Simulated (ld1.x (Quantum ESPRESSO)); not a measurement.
## At: pseudopotential generation

System: astatine (At, Z = 85), core [Xe] 4f14 5d10, reference valence 6s1 6p6, valence charge 7.
Method: PAW potential, PBE, scalar-relativistic, made with ld1.x (Quantum ESPRESSO) 7.5.

### Input
```
 &input
   title='At', zed=85., rel=1, dft='PBE', iswitch=3,
   config='[Xe] 4f14 5d10 6s1 6p6',
   nld=2, rlderiv=2.15, eminld=-3.0, emaxld=5.0, deld=0.02
 /
 &inputp
   pseudotype=3, lpaw=.true., tm=.true., lloc=-1, rcloc=1.45,
   nlcc=.true., new_core_ps=.true., rcore=1.45,
   which_augfun='BESSEL', rmatch_augfun=1.05,
   file_pseudopw='At.UPF', file_wfcaegen='ae.wfc', file_wfcncgen='nc.wfc', file_beta='beta', file_chi='chi', file_wfcusgen='us.wfc'
 /
4
6S  1  0   1.00   0.00  1.25  1.65  0.0
6S  1  0   0.00  -1.15  1.25  1.65  0.0
6P  2  1   6.00   0.00  1.50  1.95  0.0
6P  2  1   0.00   2.50  1.50  1.95  0.0
 &test
   configts(1)='6s1 6p6'
 /
```

Hardware: 1 CPU thread, shared host.

Run as:
```bash
ld1.x < At.in > At.out
```

### Output
```
     Program LD1 v.7.5
     --------------------------- All-electron run ----------------------------

     At
     scalar relativistic calculation

     atomic number is 85.00
     dft =PBE   lsd =0 sic =0 latt =0  beta=0.20 tr2=1.0E-14
     Exchange-correlation= PBE
                           (   1   4   3   4   0   0   0)
     mesh =1285 r(mesh) = 100.21809 a.u. xmin = -7.00 dx = 0.01250
     1 Ry =  13.60569312 eV, c = 137.03599908

     n l     nl                  e(Ry)          e(Ha)          e(eV)
     1 0     1S 1( 2.00)     -7051.9418     -3525.9709    -95946.5566
     2 0     2S 1( 2.00)     -1278.5245      -639.2623    -17395.2125
     2 1     2P 1( 6.00)     -1086.9835      -543.4918    -14789.1642
     3 0     3S 1( 2.00)      -312.0403      -156.0201     -4245.5242
     3 1     3P 1( 6.00)      -257.7205      -128.8603     -3506.4664
     4 0     4S 1( 2.00)       -73.5925       -36.7963     -1001.2776
     4 1     4P 1( 6.00)       -55.8102       -27.9051      -759.3362
     3 2     3D 1(10.00)      -204.9648      -102.4824     -2788.6878
     5 0     5S 1( 2.00)       -13.8334        -6.9167      -188.2136
     5 1     5P 1( 6.00)        -8.7091        -4.3546      -118.4934
     4 2     4D 1(10.00)       -36.0441       -18.0220      -490.4047
     4 3     4F 1(14.00)       -14.4210        -7.2105      -196.2079
     5 2     5D 1(10.00)        -3.0257        -1.5128       -41.1667
     6 0     6S 1( 1.00)        -1.4931        -0.7465       -20.3141
     6 1     6P 1( 6.00)        -0.5358        -0.2679        -7.2894

     final scf error:  7.8E-16 reached in  26 iterations

     Etot =  -45734.915100 Ry,  -22867.457550 Ha, -622255.219859 eV

     Ekin =   52287.026656 Ry,   26143.513328 Ha,  711401.238991 eV
     Encl = -114626.678887 Ry,  -57313.339444 Ha,-1559575.416650 eV
     Eh   =   17426.856915 Ry,    8713.428457 Ha,  237104.467281 eV
     Exc  =    -822.119783 Ry,    -411.059892 Ha,  -11185.509481 eV

     normalization and overlap integrals

     s(1S/1S) =  1.000000  <r> =   0.0153  <r2> =    0.0003  r(max) =   0.0093
     s(2S/2S) =  1.000000  <r> =   0.0643  <r2> =    0.0049  r(max) =   0.0541
     s(2P/2P) =  1.000000  <r> =   0.0588  <r2> =    0.0042  r(max) =   0.0454
     s(3S/3S) =  1.000000  <r> =   0.1659  <r2> =    0.0315  r(max) =   0.1526
     s(3P/3P) =  1.000000  <r> =   0.1685  <r2> =    0.0329  r(max) =   0.1545
     s(4S/4S) =  1.000000  <r> =   0.3632  <r2> =    0.1488  r(max) =   0.3438
     s(4P/4P) =  1.000000  <r> =   0.3884  <r2> =    0.1713  r(max) =   0.3614
     s(3D/3D) =  1.000000  <r> =   0.1528  <r2> =    0.0273  r(max) =   0.1265
     s(5S/5S) =  1.000000  <r> =   0.7884  <r2> =    0.6953  r(max) =   0.7370
     s(5P/5P) =  1.000000  <r> =   0.8945  <r2> =    0.8999  r(max) =   0.8248
     s(4D/4D) =  1.000000  <r> =   0.4064  <r2> =    0.1903  r(max) =   0.3706
     s(4F/4F) =  1.000000  <r> =   0.4177  <r2> =    0.2071  r(max) =   0.3270
     s(5D/5D) =  1.000000  <r> =   1.1191  <r2> =    1.4371  r(max) =   0.9582
     s(6S/6S) =  1.000000  <r> =   1.9363  <r2> =    4.2231  r(max) =   1.7029
     s(6P/6P) =  1.000000  <r> =   2.5803  <r2> =    7.6368  r(max) =   2.1594

     ------------------------ End of All-electron run ------------------------

     --------------------- Generating PAW atomic setup --------------------

      Generating local potential from pseudized AE potential:
      Matching radius rcloc =   1.4500

      Local pseudo, rcloc= 1.466 Estimated cut-off energy=    11.73 Ry

      Computing core charge for nlcc:

       r > 1.47 : true rho core
      Core charge pseudized with two Bessel functions
      Integrated core pseudo-charge :  22.42
      Wfc-us  6S rcutus= 1.661  Estimated cut-off energy=    15.87 Ry
      Wfc-us  6S rcutus= 1.661  Estimated cut-off energy=    16.28 Ry
      Wfc-us  6P rcutus= 1.930  Estimated cut-off energy=    19.49 Ry
      Wfc-us  6P rcutus= 1.930  Estimated cut-off energy=    24.35 Ry

     Required augmentation: BESSEL   radius:    1.050000
     Suggested rho cutoff for augmentation:  48.58 Ry

 %%%%%%%%%%%%%%%%%%%%%%%%%%%%%%%%%%%%%%%%%%%%%%%%%%%%%%%%%%%%%%%%%%%%%%%%%%%%%%
     Error in routine new_paw_hamiltonian (1):
     negative rho
 %%%%%%%%%%%%%%%%%%%%%%%%%%%%%%%%%%%%%%%%%%%%%%%%%%%%%%%%%%%%%%%%%%%%%%%%%%%%%%

     stopping ...
```

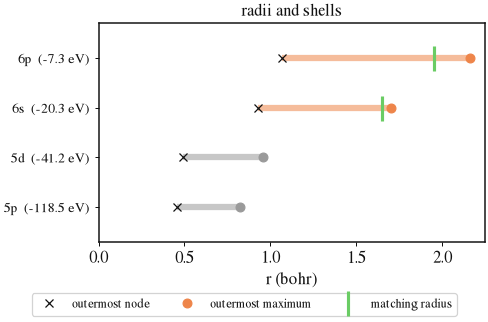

Outer shells of the all-electron reference atom: each bar runs from the outermost node (or the nucleus) to the outermost maximum of u(r); the tick is the radius chosen for the pseudo-wave. Shells without a tick have no pseudo-wave of their own. Levels, nodes and maxima are from ld1.x, scalar-relativistic.

- Radii against the shells: 6s: 1.65 bohr, between node and maximum; 6p: 1.95 bohr, between node and maximum.

### What the run reported

- outcome: ended with an error

### What went wrong

The generator stopped with the message “new_paw_hamiltonian: negative rho”. In words: the spherical valence density built from the smooth waves and the augmentation charge turned negative at some radius.

The calculation behind this lasted 0.14 s of wall time on one thread (processor not recorded).
